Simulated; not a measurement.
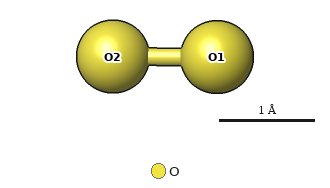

**Figure 1.** The structure as given in the input (ball-and-stick view, seen on its broad side; atoms are numbered from 1 in the order of the input).

# O$_{2}$: one change and its effect

System: O$_{2}$, charge +1, multiplicity 2.
Method of run 1: UKS PBE-D4/def2-TZVPP.

The geometry comes from this level: PBE0-D4/def2-TZVPP. Text and figures count atoms from 1; the logs count them from 0 in places.

Input, run 1:
```yaml
crystal:
  periodic: [false, false, false]
  atoms:
    - { symbol: O, position_ang: [0.0, 0.0, 0.05577397] }
    - { symbol: O, position_ang: [0.0, 0.0, 1.15404603] }
magnetization:
  spin_polarized: true
  initial_magnetization: 1
total_charge: 1
basis:
  gaussian: { orbitals: def2-TZVPP }
hamiltonian:
  xc: pbe
  dispersion: d4
```

Command:
```bash
dft run input.yaml --threads 1 --pin off --max-ram 2560MiB --backend cpu --events-out ev --progress --plain --runs-dir out
```

Hardware: 1 thread of Intel Xeon @ 2.50GHz (Skylake/Cascade Lake), 64 GiB of memory available, shared host.

Output (run 1):
```
Engine: dft, x86_64-unknown-linux-gnu
Functional definition: PBE
  parameter kappa = 0.804
  parameter beta = 0.06672455060314922
  exchange = pbe_x(kappa = kappa, mu = beta*pi^2/3)
  correlation = pbe_c(beta = beta)
302 factors; their error is unknown
mean field evaluation 1: about -4073.8769 eV, gradient 2.9e1 eV
mean field evaluation 2: about -4074.8985 eV, gradient 2.1e1 eV
mean field evaluation 4: about -4076.2409 eV, gradient 2.1e-1 eV
mean field evaluation 8: about -4076.2375 eV, gradient 1.4e-3 eV
mean field evaluation 16: about -4076.2472 eV, gradient 8.1e-2 eV
mean field -4076.23748820 eV, -149.7989647183 hartree, gradient 6.6e-6 eV, S^2 0.751332; 2 other end points of the search recorded, 0 dependent functions left out
reference -4076.23750029 eV, -149.7989651626 hartree; 8, 7 occupied and 54, 55 virtual orbitals, 302 factors
Total energy: -4076.24243885 eV, -149.7991466513 hartree
```

The input of run 2 differs as follows (lines with − go, lines with + come):
```diff
-  xc: pbe
+  xc: { name: B3LYP }
```

Predict how the results change.

The total energies belong to different methods, so their difference says nothing on which is more stable or more accurate. The functional changes from PBE to B3LYP.

Output (run 2):
```
Engine: dft, x86_64-unknown-linux-gnu
Functional definition: B3LYP
  parameter a0 = 0.2
  parameter ax = 0.72
  parameter ac = 0.81
  exchange = (1 - a0 - ax)*slater_x + ax*b88_x + a0*exact_x
  correlation = (1 - ac)*vwn_rpa_c + ac*lyp_c
302 factors; their error is unknown
mean field evaluation 1: about -4078.1414 eV, gradient 2.4e1 eV
mean field evaluation 2: about -4079.1586 eV, gradient 1.5e1 eV
mean field evaluation 4: about -4079.7775 eV, gradient 1.6e-1 eV
mean field evaluation 8: about -4079.7930 eV, gradient 3.9e-4 eV
mean field -4079.79297916 eV, -149.9296266011 hartree, gradient 7.6e-6 eV, S^2 0.752562; 0 other end points of the search recorded, 0 dependent functions left out
reference -4079.79307819 eV, -149.9296302406 hartree; 8, 7 occupied and 54, 55 virtual orbitals, 302 factors
Total energy: -4079.80104211 eV, -149.9299229090 hartree
```

The two runs side by side:

| quantity | run 1 | run 2 |
| --- | --- | --- |
| outcome | converged | converged |
| total energy (hartree) | −149.799147 | −149.929923 |
| ⟨S²⟩ | 0.751 | 0.753 |
| basis functions | 62 | 62 |
| wall time (shared host) | 1.3 s | 0.76 s |
